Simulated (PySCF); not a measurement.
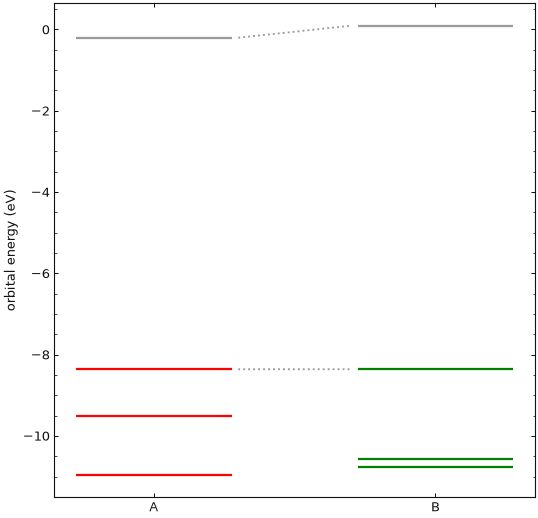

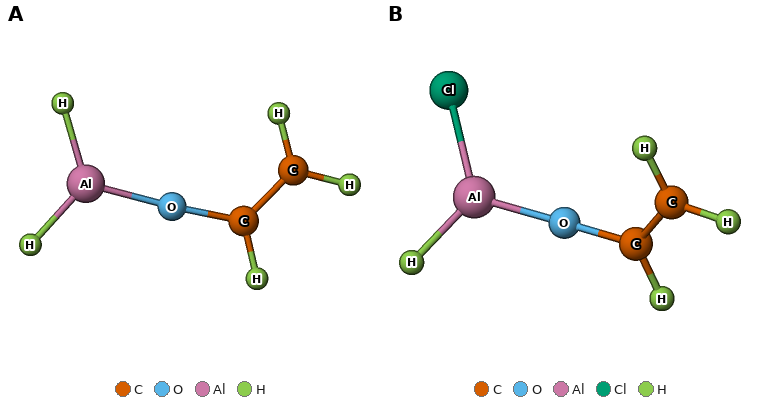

Related molecules: A is C₂H₅AlO, SMILES C=C[O][AlH2], singlet; B is C₂H₄AlClO, SMILES C=C[O][AlH][Cl], singlet. Frontier orbital energies, CAM-B3LYP/def2-SVPD in PySCF, at a GFN2-xTB geometry (no frequency check); drawn are at most three filled levels and, in grey, the LUMO with any level within 0.03 eV of it; dotted lines join the HOMOs and the LUMOs.

What does the change do to the frontier levels?

From A to B the HOMO hardly moves and the LUMO rises by 0.30 eV, so the separation goes from 8.16 to 8.45 eV.

Caveats, for all or some of the runs: empty levels above zero depend strongly on the basis; one conformer of a flexible molecule; the tight-binding geometry is rougher than a DFT one and adds to the error.

Run times: of two timed runs behind this (TDDFT CAM-B3LYP/def2-SVPD; inputs of 9 atoms), the shorter took 17 s of wall time and the longer 27 s, on one thread of Arm Neoverse N1. The hosts were shared, so the times are rough.
